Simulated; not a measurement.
# Stretching a chain: linear Pt chain

Runs of a linear Pt chain, by PBE; each point is a run of its own. Spin–orbit coupling is left out.

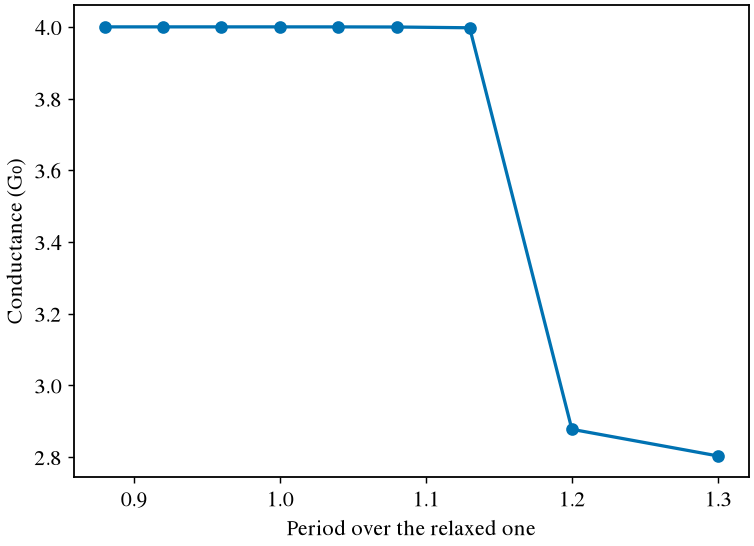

At the relaxed period the conductance is 4.00 G₀; squeezed to 0.88 of it the chain has 4.00 and drawn out to 1.30 it has 2.80. The sizes of the chain's magnetic moments add up to 0.0 μB a cell at 0.88 and 1.2 at 1.3. They change most between 1.13 and 1.2, from 0.0 to 1.2 μB, where the conductance goes from 4.00 to 2.88 G₀; runs started from other moments may change elsewhere. The atoms stay evenly spaced along the axis here, where a real chain might bend, pair up or break. The values count the open channels of a perfect chain, without contacts. Thermal smearing or an odd number of channels over both spins keeps some of them from being whole numbers.

| Period over the relaxed one | Conductance (G₀) |
| --- | --- |
| 0.88 | 4.00 |
| 0.92 | 4.00 |
| 0.96 | 4.00 |
| 1 | 4.00 |
| 1.04 | 4.00 |
| 1.08 | 4.00 |
| 1.13 | 4.00 |
| 1.2 | 2.88 |
| 1.3 | 2.80 |

Values given without a source come from calculations.

Measured cost of this study's runs, whether or not they are used above (SCF and transmission, PBE, spin-polarised, Pt, 1 atom, cutoff 420 eV), all on 4 threads of Arm Neoverse V2, shared host:

| k-mesh | wall time |
| --- | --- |
| 1×1×39 | 18 s |
| 1×1×37 | 16 s |
| 1×1×36 | 15 s |
| 1×1×35 | 15 s |
| 1×1×33 | 21 s |
| 1×1×32 | 20 s |
| 1×1×31 | 27 s |
| 1×1×29 | 12 s |
| 1×1×27 | 13 s |
